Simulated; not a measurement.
**Ca2Y: one candidate structure**

Where does Ca2Y go from the start given, cadmium chloride type (R-3m, No. 166)?

Method: DFT PBE, scalar-relativistic, plane waves, PAW.

### 1 Starting point

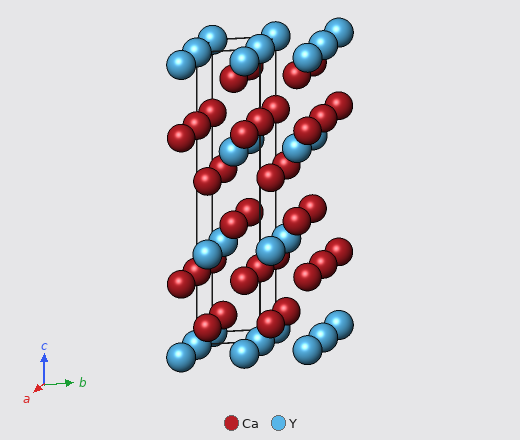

Start, viewed slightly off an axis; calcium red, yttrium blue. 2×2×1 cells are drawn. Atoms on the faces are drawn again on the opposite ones. The cell drawn here is the conventional one.

As a file:

```xyz
3
Lattice="2.0182 1.1652 6.0956 -2.0182 1.1652 6.0956 0.0000 -2.3305 6.0956" Properties=species:S:1:pos:R:3 pbc="T T T"
Ca    0.0000    0.0000   13.7151
Ca    0.0000    0.0000    4.5717
Y     0.0000    0.0000    0.0000
```

### 2 A first look at the start

Input file input.yaml:

```yaml
crystal:
  lattice:
    - [2.0182390679, 1.1652308692, 6.0955982767]
    - [-2.0182390679, 1.1652308692, 6.0955982767]
    - [0.0, -2.3304617383, 6.0955982767]
  atoms:
    - { symbol: Ca, position: [0.75, 0.75, 0.75] }
    - { symbol: Ca, position: [0.25, 0.25, 0.25] }
    - { symbol: "Y", position: [0.0, 0.0, 0.0] }
basis:
  ecutwfc: 420
kpoints:
  mp_grid: { grid: [6, 6, 6] }
hamiltonian:
  xc: pbe
scf:
  occupations: { method: gaussian, width: 0.1 }
  lower_state_search: "off"
output:
  forces: true
  stress: true
  eigenvalues: true
```

Launch:

```console
dft run input.yaml --threads 1 --pin off --max-ram 2560MiB --backend cpu --events-out ev --progress --plain --runs-dir out
```

The program printed (excerpt; [...] marks lines left out):

```text
[...]
SCF converged after 7 iterations
Free energy (F): -7478.623178 eV
[...]
E sigma→0 (E₀):  -7478.616777 eV
Entropy (-TS):   -0.012803 eV (-4.268 meV/atom)
Fermi energy:    8.695193 eV
[...]
--- Forces (eV/Å), atoms counted from 1 ---
  atom   1  Ca     0.00000000     0.00000000     2.91118556
  atom   2  Ca     0.00000000    -0.00000000    -2.91118556
  atom   3  Y      0.00000000    -0.00000000    -0.00000000
[...]
--- Stress (GPa, compression-positive) ---
       10.996958       0.000000       0.000000
        0.000000      10.996958       0.000000
        0.000000       0.000000      14.383045
  P = ⅓ Tr σ = 12.1257 GPa (121.257 kbar)
--- Band table (eV; the first three rows and the last of 32) ---
  k-point 0: bands = ["-34.0394", "-32.3516", "-32.3080", "-14.3593", "-14.3593", "-14.3144", "-13.4961", "-13.4772", "-13.4772", "-13.1667", "-13.1385", "-13.1385", "4.6925", "7.5243", "8.2464", "8.4290", "8.4290", "9.1514", "9.1514", "10.8374"]
[...]
```

Run time: 1.6 s. Hardware: 1 thread of Intel Xeon 6975P-C (Granite Rapids), shared host; peak memory 0.41 GiB.

Read-out: pressure 12.1 GPa, largest force 2.91 eV/Å, gap on this mesh none (metal). With stress or forces this large, a rough relaxation on a coarse mesh goes ahead of the careful one.

(Part 1 of 3 ends here.)
